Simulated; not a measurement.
# Sn (bcc type): the cost of one run

Computed with an electronic-structure code (DFT, PBEsol, PAW with the program's default frozen-core files, scalar-relativistic, unless a step's input says otherwise).

### 1 The structure to begin with

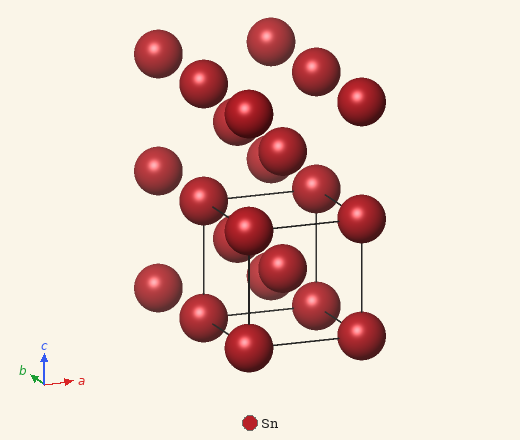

The starting structure, seen slightly off an axis (tin red). 1×2×2 cells are drawn. Atoms on the faces are drawn again on the opposite ones. The cell drawn here is the conventional one.

Coordinates:

```
CELL_PARAMETERS angstrom
-1.91293 1.91293 1.91293
1.91293 -1.91293 1.91293
1.91293 1.91293 -1.91293
ATOMIC_POSITIONS crystal
Sn 0.00000 0.00000 0.00000
```

### 2 Cell relaxed at zero pressure, PAW

Contents of input.yaml:

```yaml
crystal:
  lattice:
    - [-1.9129311828, 1.9129311828, 1.9129311828]
    - [1.9129311828, -1.9129311828, 1.9129311828]
    - [1.9129311828, 1.9129311828, -1.9129311828]
  atoms:
    - { symbol: Sn, position: [0.0, 0.0, 0.0] }
kpoints:
  mp_grid: { grid: [17, 17, 17] }
scf:
  occupations: { method: fermi_dirac, width: 0.1 }
hamiltonian:
  xc: pbesol
  pseudopotentials: { kind: paw }
output:
  forces: true
  stress: true
  write_density: true
  write_potential: true
  elf: true
  volumetric_format: npy
relax:
  f_tol: 0.005
  max_steps: 40
  cell: {}
```

On the command line:

```
> dft run input.yaml --threads 1 --pin off --max-ram 3584MiB --backend cpu --events-out ev --progress --plain --runs-dir out
```

Q: Estimate wall time and peak memory on 1 thread of Arm Neoverse V2, shared host.

About 9.4 s, with a peak of 0.34 GiB.
